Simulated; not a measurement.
# Be4B: a trial structure relaxed

Aim: relax Be4B from this start, random cell without symmetry, and see where it ends.

Computed with an electronic-structure code (DFT PBE, scalar-relativistic, plane waves, PAW, unless a step's input says otherwise).

## (1) The structure to begin with

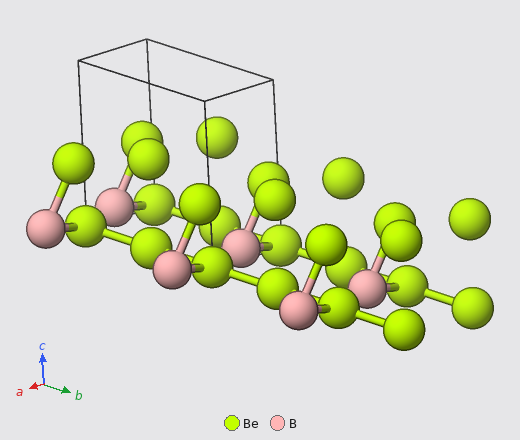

The starting structure, seen slightly off an axis (beryllium green, boron pink). 2×3×1 cells are drawn.

Coordinates:

```cif
data_structure
_symmetry_space_group_name_H-M 'P1'
_symmetry_Int_Tables_number 1
_cell_length_a 3.3103
_cell_length_b 3.8263
_cell_length_c 3.8539
_cell_angle_alpha 97.348
_cell_angle_beta 97.275
_cell_angle_gamma 100.898
_cell_volume 46.97
loop_
_atom_site_label
_atom_site_type_symbol
_atom_site_symmetry_multiplicity
_atom_site_Wyckoff_symbol
_atom_site_fract_x
_atom_site_fract_y
_atom_site_fract_z
_atom_site_occupancy
Be1 Be 1 a 0.79087 0.88717 0.38811 1
Be2 Be 1 a 0.71361 0.45957 0.65455 1
Be3 Be 1 a 0.39554 0.42213 0.14381 1
Be4 Be 1 a 0.30853 0.90812 0.32444 1
B1 B 1 a 0.88164 0.87206 0.79976 1
```

## (2) Coarse relaxation

File input.yaml:

```yaml
crystal:
  lattice:
    - [3.8539303603, 0.0, 0.0]
    - [0.4191975606, 3.2836203607, 0.0]
    - [0.4893427469, -0.7917101837, 3.711326891]
  atoms:
    - { symbol: Be, position: [0.3881115877, 0.2091287489, 0.112827732] }
    - { symbol: Be, position: [0.6545469592, 0.286394139, 0.5404256239] }
    - { symbol: Be, position: [0.1438063411, 0.6044558043, 0.5778731849] }
    - { symbol: Be, position: [0.3244369637, 0.6914698692, 0.091875378] }
    - { symbol: B, position: [0.7997622887, 0.1183646062, 0.1279409462] }
basis:
  ecutwfc: 420
kpoints:
  mp_grid: { grid: [6, 6, 6] }
hamiltonian:
  xc: pbe
scf:
  occupations: { method: gaussian, width: 0.1 }
  lower_state_search: "off"
output:
  forces: true
  stress: true
  eigenvalues: true
relax:
  adjacent_minimum: "off"
  f_tol: 0.04
  max_steps: 70
  cell: { stress_tol: 0.4 }
```

On the command line:

```sh
> dft run input.yaml --threads 1 --pin off --max-ram 2560MiB --backend cpu --events-out ev --progress --plain --runs-dir out
```

The program printed:

```text
Warning: RAYON_NUM_THREADS=1 ignored (pool sized by the plan → 1); use --threads N
Engine: dft, aarch64-unknown-linux-gnu
Pseudopotentials: kind: paw
Pseudopotential: Be, paw, valence charge 2, recommended cutoff 420 eV (normal), Be.paw
Pseudopotential: B, paw, valence charge 3, recommended cutoff 420 eV (normal), B.paw
Functional definition: PBE
  parameter kappa = 0.804
  parameter beta = 0.06672455060314922
  exchange = pbe_x(kappa = kappa, mu = beta*pi^2/3)
  correlation = pbe_c(beta = beta)
Crystal: 5 atoms, lattice volume = 46.966 Å³
Basis set: ecut = 420 eV, 927 PW (Γ), exchange–correlation on 54×48×54 points (8 copies of the dense FFT grid, shifted against one another)
Bands: 11, of which v1, the nominal top of the filled ones, is band 6 counted from 1 (5 counted from 0)
Symmetry: 1 space group operations
Space group: P1 (ITA 1), of the structure as read, at distance tolerance 3.6e-5 Å
k-points: 112 of 216 (time reversal used)
Non-local potential: Be, projectors of the file, l = 0: 2, l = 1: 2, l = 2: 1
Non-local potential: B, projectors of the file, l = 0: 2, l = 1: 2, l = 2: 1
PAW form: soft (Blöchl's): semilocal exchange-correlation on the pseudo side does not see the compensation charge
PAW one-centre angular grid: Be, 110 points (default); XC on 64 Gauss nodes
PAW one-centre angular grid: B, 110 points (default); XC on 64 Gauss nodes
Initial density: superposition of atomic densities (neutral atoms: chi_scale 0, normalization atom), corrected by the library's trained network
Initial wavefunctions: pseudopotential atomic-orbital guess
Functional: x = pbe(κ = 0.804, μ = 0.2195149727645171), c = pbe(β = 0.06672455060314922)
SCF iter   1: F=—  HF=-520.198319 eV  |F-HF|=—  |Δ(HF+E_count)|=         —  Δρ=4.83e-3  dr2=1.17e-2  ethr=1.77e-3  ⟨swp⟩=5.1  Hψ=8633  notcnv=0
preconditioner: auto → none  [metal: Δε(μ)=0.069 eV  Ē_g=8.361 eV  σ=0.100 eV  W_gap=0.34  n_scr=6 (ndim 8)  ℏωp=18.0 eV  f_vac=0.000  D(μ)=0.80/eV (n_scr^D=4)  sad-step TF]
SCF iter   2: F=—  HF=-520.197843 eV  |F-HF|=—  |Δ(HF+E_count)|=   4.76e-4  Δρ=3.13e-3  dr2=5.98e-3  ethr=1.06e-4  ⟨swp⟩=1.0  Hψ=2128  notcnv=0
SCF iter   3: F=—  HF=-520.197675 eV  |F-HF|=—  |Δ(HF+E_count)|=   1.68e-4  Δρ=1.65e-3  dr2=2.86e-3  ethr=5.43e-5  ⟨swp⟩=2.1  Hψ=1656  notcnv=0
SCF iter   4: F=—  HF=-520.196914 eV  |F-HF|=—  |Δ(HF+E_count)|=   7.61e-4  Δρ=5.45e-4  dr2=2.56e-4  ethr=2.60e-5  ⟨swp⟩=1.9  Hψ=1575  notcnv=0
SCF iter   5: F=—  HF=-520.196845 eV  |F-HF|=—  |Δ(HF+E_count)|=   6.93e-5  Δρ=1.00e-4  dr2=9.11e-6  ethr=2.33e-6  ⟨swp⟩=2.5  Hψ=1723  notcnv=0
SCF iter   6: F=—  HF=-520.196842 eV  |F-HF|=—  |Δ(HF+E_count)|=   2.34e-6  Δρ=5.96e-5  dr2=3.28e-6  ethr=8.28e-8  ⟨swp⟩=2.0  Hψ=1605  notcnv=0
SCF iter   7: F=—  HF=-520.196841 eV  |F-HF|=—  |Δ(HF+E_count)|=   8.08e-7  Δρ=2.16e-5  dr2=4.30e-7  ethr=2.98e-8  ⟨swp⟩=1.4  Hψ=1284  notcnv=0
SCF iter   8: F=-520.196841 eV  HF=-520.196841 eV  |F-HF|=2.59e-9  |Δ(HF+E_count)|=   1.19e-7  Δρ=2.32e-6  dr2=3.92e-9  ethr=9.09e-10  ⟨swp⟩=6.8  Hψ=4939  notcnv=0
SCF 1 converged in 8 iterations: F = -520.196841 eV  dr2 = 3.92e-9
relax step   1: F+E_penalty+E_count = -520.19684133 eV  Δ(F+E_penalty+E_count) = +0.000e0 eV  max|allowed force component| = 6.266e0 eV/Å  Δτ_max = 0.0000 Å  P = +18.785 GPa  Ω = 46.966 Å³  (8 SCF iters, dr2 threshold 1.00e-7 eV, accepted)
Crystal: 5 atoms, lattice volume = 46.263 Å³
Basis set: ecut = 420 eV, 907 PW (Γ), exchange–correlation on 54×48×54 points (8 copies of the dense FFT grid, shifted against one another)
Initial density: handed on by an earlier stage of this run
Initial wavefunctions: those handed on with the density
iter 1 solved again at ethr=2.36e-3 eV; its pass at ethr=3.10e-3 eV (dr2=2.60e-1 eV) is discarded
SCF iter   1: F=—  HF=-522.461485 eV  |F-HF|=—  |Δ(HF+E_count)|=         —  Δρ=1.85e-2  dr2=2.60e-1  ethr=2.36e-3  ⟨swp⟩=1.0  Hψ=10346  notcnv=0
preconditioner: auto → none  [metal: Δε(μ)=0.015 eV  Ē_g=8.617 eV  σ=0.100 eV  W_gap=0.08  n_scr=6 (ndim 8)  ℏωp=18.1 eV  f_vac=0.000  D(μ)=1.15/eV (n_scr^D=6)]
SCF iter   2: F=—  HF=-522.373507 eV  |F-HF|=—  |Δ(HF+E_count)|=   8.80e-2  Δρ=4.99e-3  dr2=8.40e-3  ethr=2.36e-3  ⟨swp⟩=2.5  Hψ=2339  notcnv=0
SCF iter   3: F=—  HF=-522.372870 eV  |F-HF|=—  |Δ(HF+E_count)|=   6.37e-4  Δρ=2.37e-3  dr2=1.34e-3  ethr=7.64e-5  ⟨swp⟩=1.9  Hψ=1735  notcnv=0
SCF iter   4: F=—  HF=-522.373101 eV  |F-HF|=—  |Δ(HF+E_count)|=   2.32e-4  Δρ=7.40e-4  dr2=3.63e-4  ethr=1.22e-5  ⟨swp⟩=2.2  Hψ=1861  notcnv=0
SCF iter   5: F=—  HF=-522.372994 eV  |F-HF|=—  |Δ(HF+E_count)|=   1.07e-4  Δρ=1.97e-4  dr2=1.40e-5  ethr=3.30e-6  ⟨swp⟩=2.5  Hψ=1769  notcnv=0
SCF iter   6: F=—  HF=-522.372995 eV  |F-HF|=—  |Δ(HF+E_count)|=   6.48e-7  Δρ=5.52e-5  dr2=1.03e-6  ethr=1.27e-7  ⟨swp⟩=2.3  Hψ=1813  notcnv=0
SCF iter   7: F=-522.372995 eV  HF=-522.372995 eV  |F-HF|=4.06e-11  |Δ(HF+E_count)|=   1.25e-7  Δρ=1.23e-5  dr2=5.35e-8  ethr=4.55e-9  ⟨swp⟩=5.1  Hψ=5791  notcnv=0
SCF 2 converged in 7 iterations: F = -522.372995 eV  dr2 = 5.35e-8
relax step   2: F+E_penalty+E_count = -522.37299513 eV  Δ(F+E_penalty+E_count) = -2.176e0 eV  max|allowed force component| = 3.761e0 eV/Å  Δτ_max = 0.1461 Å  P = +9.489 GPa  Ω = 46.263 Å³  energy of the carried Pulay correction = +3.081e-4 eV  (7 SCF iters, dr2 threshold 5.00e-7 eV, accepted)
Crystal: 5 atoms, lattice volume = 45.280 Å³
Basis set: ecut = 420 eV, 875 PW (Γ), exchange–correlation on 54×48×54 points (8 copies of the dense FFT grid, shifted against one another)
SCF iter   1: F=—  HF=-523.809059 eV  |F-HF|=—  |Δ(HF+E_count)|=         —  Δρ=2.25e-2  dr2=3.98e-1  ethr=3.10e-3  ⟨swp⟩=5.6  Hψ=8326  notcnv=0
preconditioner: auto → none  [metal: Δε(μ)=0.019 eV  Ē_g=8.948 eV  σ=0.100 eV  W_gap=0.11  n_scr=6 (ndim 8)  ℏωp=18.3 eV  f_vac=0.000  D(μ)=1.29/eV (n_scr^D=8)]
SCF iter   2: F=—  HF=-523.684702 eV  |F-HF|=—  |Δ(HF+E_count)|=   1.24e-1  Δρ=7.17e-3  dr2=3.02e-2  ethr=3.10e-3  ⟨swp⟩=2.9  Hψ=3008  notcnv=0  defer=115
SCF iter   3: F=—  HF=-523.678862 eV  |F-HF|=—  |Δ(HF+E_count)|=   5.84e-3  Δρ=3.29e-3  dr2=3.91e-3  ethr=2.75e-4  ⟨swp⟩=2.4  Hψ=1827  notcnv=0  defer=115
SCF iter   4: F=—  HF=-523.678649 eV  |F-HF|=—  |Δ(HF+E_count)|=   2.14e-4  Δρ=1.43e-3  dr2=5.28e-4  ethr=3.55e-5  ⟨swp⟩=2.1  Hψ=1676  notcnv=0  defer=115
SCF iter   5: F=—  HF=-523.678712 eV  |F-HF|=—  |Δ(HF+E_count)|=   6.38e-5  Δρ=3.82e-4  dr2=2.90e-5  ethr=4.80e-6  ⟨swp⟩=2.0  Hψ=1593  notcnv=0  defer=115
SCF iter   6: F=—  HF=-523.678813 eV  |F-HF|=—  |Δ(HF+E_count)|=   1.01e-4  Δρ=7.02e-5  dr2=9.77e-7  ethr=2.64e-7  ⟨swp⟩=1.7  Hψ=1617  notcnv=0  defer=115
SCF iter   7: F=-523.678814 eV  HF=-523.678814 eV  |F-HF|=2.75e-9  |Δ(HF+E_count)|=   6.28e-7  Δρ=8.92e-6  dr2=3.13e-8  ethr=4.55e-9  ⟨swp⟩=8.4  Hψ=6299  notcnv=0
SCF 3 converged in 7 iterations: F = -523.678814 eV  dr2 = 3.13e-8
relax step   3: F+E_penalty+E_count = -523.67881394 eV  Δ(F+E_penalty+E_count) = -1.306e0 eV  max|allowed force component| = 1.183e0 eV/Å  Δτ_max = 0.1674 Å  P = +5.660 GPa  Ω = 45.280 Å³  energy of the carried Pulay correction = +7.465e-4 eV  (7 SCF iters, dr2 threshold 5.00e-7 eV, accepted)
[... from here on, the SCF cycles and remarks between the steps are left out ...]
relax step   4: F+E_penalty+E_count = -524.36017980 eV  Δ(F+E_penalty+E_count) = -6.814e-1 eV  max|allowed force component| = 1.353e0 eV/Å  Δτ_max = 0.1268 Å  P = +3.652 GPa  Ω = 44.520 Å³  energy of the carried Pulay correction = +1.092e-3 eV  (6 SCF iters, dr2 threshold 5.00e-7 eV, accepted)
relax step   5: F+E_penalty+E_count = -524.99799832 eV  Δ(F+E_penalty+E_count) = -6.378e-1 eV  max|allowed force component| = 1.145e0 eV/Å  Δτ_max = 0.1812 Å  P = +0.759 GPa  Ω = 43.512 Å³  energy of the carried Pulay correction = +1.559e-3 eV  (7 SCF iters, dr2 threshold 5.00e-7 eV, accepted)
relax step   6: F+E_penalty+E_count = -525.41037539 eV  Δ(F+E_penalty+E_count) = -4.124e-1 eV  max|allowed force component| = 1.028e0 eV/Å  Δτ_max = 0.1245 Å  P = -0.300 GPa  Ω = 42.228 Å³  energy of the carried Pulay correction = +2.170e-3 eV  (6 SCF iters, dr2 threshold 5.00e-7 eV, accepted)
relax step   7: F+E_penalty+E_count = -525.86388948 eV  Δ(F+E_penalty+E_count) = -4.535e-1 eV  max|allowed force component| = 1.099e0 eV/Å  Δτ_max = 0.1512 Å  P = +0.549 GPa  Ω = 40.693 Å³  energy of the carried Pulay correction = +2.923e-3 eV  (7 SCF iters, dr2 threshold 5.00e-7 eV, accepted)
relax step   8: F+E_penalty+E_count = -526.40051370 eV  Δ(F+E_penalty+E_count) = -5.366e-1 eV  max|allowed force component| = 5.158e-1 eV/Å  Δτ_max = 0.0838 Å  P = +0.602 GPa  Ω = 39.783 Å³  energy of the carried Pulay correction = +3.383e-3 eV  (6 SCF iters, dr2 threshold 5.00e-7 eV, accepted)
relax step   9: F+E_penalty+E_count = -526.65834194 eV  Δ(F+E_penalty+E_count) = -2.578e-1 eV  max|allowed force component| = 3.145e-1 eV/Å  Δτ_max = 0.0663 Å  P = +0.454 GPa  Ω = 39.355 Å³  energy of the carried Pulay correction = +3.602e-3 eV  (6 SCF iters, dr2 threshold 5.00e-7 eV, accepted)
relax step  10: F+E_penalty+E_count = -526.70358478 eV  Δ(F+E_penalty+E_count) = -4.524e-2 eV  max|allowed force component| = 3.703e-2 eV/Å  Δτ_max = 0.0711 Å  P = +0.088 GPa  Ω = 39.351 Å³  energy of the carried Pulay correction = +3.604e-3 eV  (6 SCF iters, dr2 threshold 5.00e-7 eV, accepted)
relax step  11: F+E_penalty+E_count = -526.70417029 eV  Δ(F+E_penalty+E_count) = -5.855e-4 eV  max|allowed force component| = 1.152e-2 eV/Å  Δτ_max = 0.0055 Å  P = -0.092 GPa  Ω = 39.384 Å³  energy of the carried Pulay correction = +3.587e-3 eV  (4 SCF iters, dr2 threshold 5.00e-7 eV, accepted)
relax step  12: F+E_penalty+E_count = -526.72243507 eV  Δ(F+E_penalty+E_count) = -1.826e-2 eV  max|allowed force component| = 1.151e-2 eV/Å  Δτ_max = 0.0000 Å  P = +0.209 GPa  Ω = 39.384 Å³  stress off target by 8.27e-1 GPa  SCF on the basis re-selected at this cell (its energy is not comparable with the rows above)  (5 SCF iters)
relax step  13: F+E_penalty+E_count = -526.72257878 eV  Δ(F+E_penalty+E_count) = -1.437e-4 eV  max|allowed force component| = 2.681e-2 eV/Å  Δτ_max = 0.0040 Å  P = -0.017 GPa  Ω = 39.447 Å³  energy of the carried Pulay correction = -2.959e-5 eV  (4 SCF iters, dr2 threshold 5.00e-7 eV, accepted)
relax step  14: F+E_penalty+E_count = -526.72272841 eV  Δ(F+E_penalty+E_count) = -1.496e-4 eV  max|allowed force component| = 1.559e-3 eV/Å  Δτ_max = 0.0019 Å  P = +0.022 GPa  Ω = 39.442 Å³  energy of the carried Pulay correction = -2.670e-5 eV  (4 SCF iters, dr2 threshold 4.06e-7 eV, accepted)
iter 1 solved again at ethr=1.48e-8 eV; its pass at ethr=3.10e-3 eV (dr2=1.63e-6 eV) is discarded
SCF iter   1: F=—  HF=-526.722749 eV  |F-HF|=—  |Δ(HF+E_count)|=         —  Δρ=1.01e-5  dr2=2.26e-8  ethr=1.48e-8  ⟨swp⟩=3.2  Hψ=11886  notcnv=0
preconditioner: auto → none  [metal: Δε(μ)=0.026 eV  Ē_g=10.353 eV  σ=0.100 eV  W_gap=0.15  n_scr=8 (ndim 8)  ℏωp=19.6 eV  f_vac=0.000  D(μ)=1.07/eV (n_scr^D=8)]
SCF iter   2: F=—  HF=-526.722748 eV  |F-HF|=—  |Δ(HF+E_count)|=   9.03e-7  Δρ=5.00e-6  dr2=4.68e-9  ethr=2.05e-10  ⟨swp⟩=2.0  Hψ=1852  notcnv=0
SCF iter   3: F=-526.722748 eV  HF=-526.722748 eV  |F-HF|=2.10e-10  |Δ(HF+E_count)|=   2.92e-9  Δρ=1.16e-6  dr2=5.92e-10  ethr=2.91e-11  ⟨swp⟩=4.2  Hψ=3839  notcnv=0
SCF 15 converged in 3 iterations: F = -526.722748 eV  dr2 = 5.92e-10
relax step  15: F+E_penalty+E_count = -526.72274816 eV  Δ(F+E_penalty+E_count) = -1.975e-5 eV  max|allowed force component| = 1.559e-3 eV/Å  Δτ_max = 0.0000 Å  P = +0.023 GPa  Ω = 39.442 Å³  stress off target by 4.88e-2 GPa  SCF on the basis re-selected at this cell (its energy is not comparable with the rows above)  (3 SCF iters)
basis re-selected at this cell: Δ(F+E_penalty+E_count) = -1.975e-5 eV, ΔP = +0.001 GPa vs the last step (what re-selecting the basis moved, of the pressure what is left beyond the Pulay correction that the steps carried, after the strain that the cell walked since its last selection, with what the two solves' SCF thresholds leave and, on support functions, any second-order correction that the steps lacked; it is no measure of the basis error at this ecutwfc). This SCF's stress stands 4.88e-2 GPa from its target on what of the cell is left free (relax.cell.stress_tol is 4.00e-1 GPa) and its largest allowed force component is 1.56e-3 eV/Å (relax.f_tol is 4.00e-2 eV/Å): within both
SCF converged after 3 iterations
Free energy (F): -526.722748 eV
Harris-Foulkes:  -526.722748 eV  (|F-HF|=2.10e-10)
Internal energy: -526.717412 eV  (E = F + TS)
E sigma→0 (E₀):  -526.720080 eV
Entropy (-TS):   -0.005336 eV (-1.067 meV/atom)
Fermi energy:    8.074857 eV
--- Per-component energies (eV) ---
  E_band       = 30.047918
  E_kinetic    = 132.902959
  E_local      = -24.549164  (includes V_loc(G=0)·N_el)
  E_nonlocal   = 29.425877
  E_hartree    = 11.064514
  E_xc         = -111.294571
  E_vxc        = -121.429702  (∫ρ·V_xc dr)
  E_paw        = -316.954609  (= ΣΔE_a)
  E_vpaw       = -8.431051  (= ΣTr[D̂ρ^β])
  E_aug_tail   = -0.000005  (compensation charges beyond the density's cutoff)
  E_ewald      = -247.312413
  E_smearing   = -0.005336  (= −TS)
  E_closure    = -0.000000  (closes the sum)
  Σ components = -526.722748   (vs F -526.722748, Δ=0.00e0)
--- Forces (eV/Å), atoms counted from 1 ---
  atom   1  Be     0.00119568    -0.00155814     0.00050139
  atom   2  Be     0.00080840     0.00008880    -0.00085566
  atom   3  Be    -0.00082527     0.00027396     0.00100950
  atom   4  Be    -0.00104825     0.00137506    -0.00060726
  atom   5  B     -0.00013541    -0.00017450    -0.00004805
  max |Σ_I F_I| component: 5.19e-6 eV/Å
--- Stress (GPa, compression-positive) ---
        0.009175      -0.003700       0.013462
       -0.003699       0.017855      -0.006353
        0.013462      -0.006353       0.042326
  P = ⅓ Tr σ = 0.0231 GPa (0.231 kbar)
--- Band table (eV; the first three rows and the last of 112) ---
  k-point 0: bands = ["-4.1452", "3.5818", "4.3144", "5.2029", "6.2327", "7.7405", "10.3660", "11.3067", "12.6521", "14.1531", "14.8051"]
  k-point 1: bands = ["-3.8836", "2.9100", "3.9280", "5.2269", "6.4706", "8.1045", "9.8871", "11.8954", "12.9235", "13.9250", "15.5162"]
  k-point 2: bands = ["-3.1455", "0.7972", "4.7971", "5.2803", "7.0477", "8.0878", "9.1742", "10.9367", "13.7250", "14.0221", "14.6601"]
  k-point 111: bands = ["-0.7148", "1.8558", "2.5607", "3.1234", "3.3860", "5.4101", "8.8077", "11.2456", "13.6742", "17.3181", "17.7561"]
--- Relaxed structure (13 steps of the walk, 13 accepted, 2 SCFs on fresh bases) ---
  F+E_penalty+E_count = -526.72274816 eV   max|allowed force component| = 1.559e-3 eV/Å   (the final SCF, on the basis selected at the relaxed cell)
  cell:  # Å, volume = 39.4417 Å³
    - [3.2375234379620226, 0.6587326444148633, -0.10160384774438945]
    - [0.9134025584114038, 3.864286888656392, 0.3932409917066961]
    - [0.17790881331607528, -0.37384389913278804, 3.2592985170680997]
  atoms:
    - { symbol: Be, position: [0.21315954052272792, 0.2798656181783541, 0.090136953308339] }
    - { symbol: Be, position: [0.7178809145510822, 0.2703671141483747, 0.590212611366857] }
    - { symbol: Be, position: [0.00638828098104606, 0.6935464443677362, 0.5901622573873693] }
    - { symbol: Be, position: [0.5111001608310191, 0.6840702437245216, 0.09024289480348109] }
    - { symbol: B, position: [0.8621352435141248, -0.018036252818986406, 0.0901881481339536] }
```

It took 1.7 min on 1 thread of Arm Neoverse V2, shared host; peak memory 0.36 GiB.

The steps of the relaxation:

| step | energy from step 1 (eV/cell) | largest force component (eV/Å) | pressure (GPa) | volume (Å³) |
| --- | --- | --- | --- | --- |
| 1 | 0.0000 | 6.2660 | 18.78 | 46.97 |
| 2 | -2.1762 | 3.7609 | 9.49 | 46.26 |
| 3 | -3.4820 | 1.1826 | 5.66 | 45.28 |
| 4 | -4.1633 | 1.3534 | 3.65 | 44.52 |
| 5 | -4.8012 | 1.1453 | 0.76 | 43.51 |
| 6 | -5.2135 | 1.0279 | -0.30 | 42.23 |
| 7 | -5.6670 | 1.0990 | 0.55 | 40.69 |
| 8 | -6.2037 | 0.5158 | 0.60 | 39.78 |
| 9 | -6.4615 | 0.3145 | 0.45 | 39.35 |
| 10 | -6.5067 | 0.0370 | 0.09 | 39.35 |
| 11 | -6.5073 | 0.0115 | -0.09 | 39.38 |
| 12 | -6.5256 | 0.0115 | 0.21 | 39.38 |
| 13 | -6.5257 | 0.0268 | -0.02 | 39.45 |
| 14 | -6.5259 | 0.0016 | 0.02 | 39.44 |
| 15 | -6.5259 | 0.0016 | 0.02 | 39.44 |

Step 1 is the start. Steps 12, 15 each repeat the geometry before them on a plane-wave basis chosen anew, so the energy can jump there without any move.

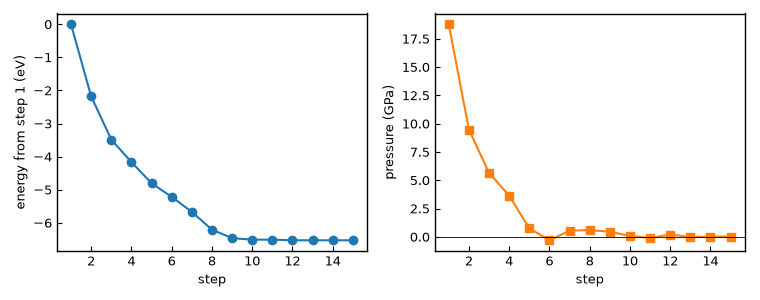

Energy and pressure along the relaxation.

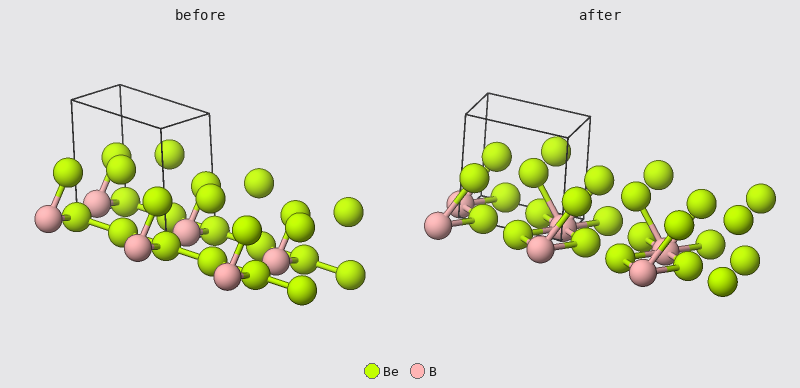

The structure before (left) and after (right) the relaxation, drawn at the same scale.

|  | before | after | change |
| --- | --- | --- | --- |
| a (Å) | 3.854 | 3.305 | -14.2 % |
| b (Å) | 3.310 | 3.990 | +20.5 % |
| c (Å) | 3.826 | 3.285 | -14.1 % |
| α (°) | 100.90 | 90.00 | -10.8 % |
| β (°) | 82.65 | 90.01 | +8.9 % |
| γ (°) | 82.72 | 65.53 | -20.8 % |
| volume (Å³/atom) | 9.39 | 7.89 | -16.0 % |
| shortest distance (Å) | 1.574 | 1.948 | +23.8 % |
| space group (0.01 Å) | P1 | Cmmm | changed |

[end of part 1 of 2]
